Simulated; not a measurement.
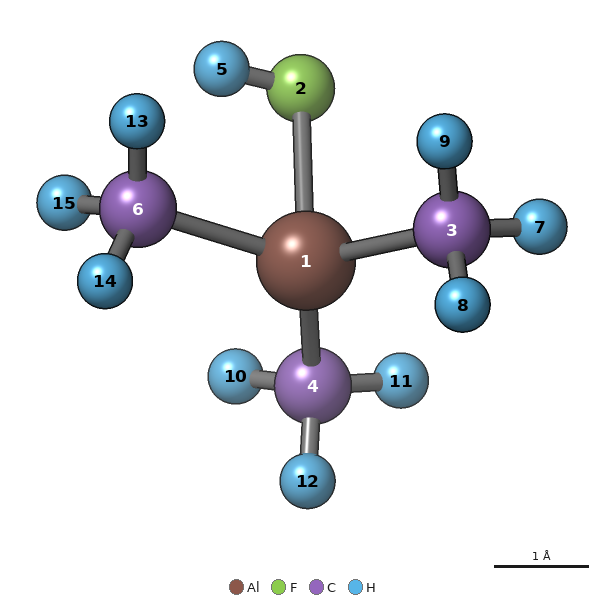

Numbered structure. The computed structure is the end point of a PBE0-D4/def2-TZVP optimisation.

Estimate the angles F2–Al1–C3, F2–Al1–C6, C3–Al1–C4, C3–Al1–C6, Al1–F2–H5, Al1–C3–H8, Al1–C3–H9, Al1–C3–H7, Al1–C4–H12, Al1–C6–H14, Al1–C6–H13.

```csv
angle,degrees
F2–Al1–C3,100.8
F2–Al1–C6,85.5
C3–Al1–C4,120.9
C3–Al1–C6,118.0
Al1–F2–H5,90.7
Al1–C3–H8,110.7
Al1–C3–H9,112.7
Al1–C3–H7,112.1
Al1–C4–H12,110.7
Al1–C6–H14,107.9
Al1–C6–H13,115.0
```

The PBE0-D4/def2-TZVP run behind this (15 atoms in its input) took 1.8 min of wall time on 8 threads of Arm Neoverse V1. The host was shared, so the time is rough. The program was a development build.
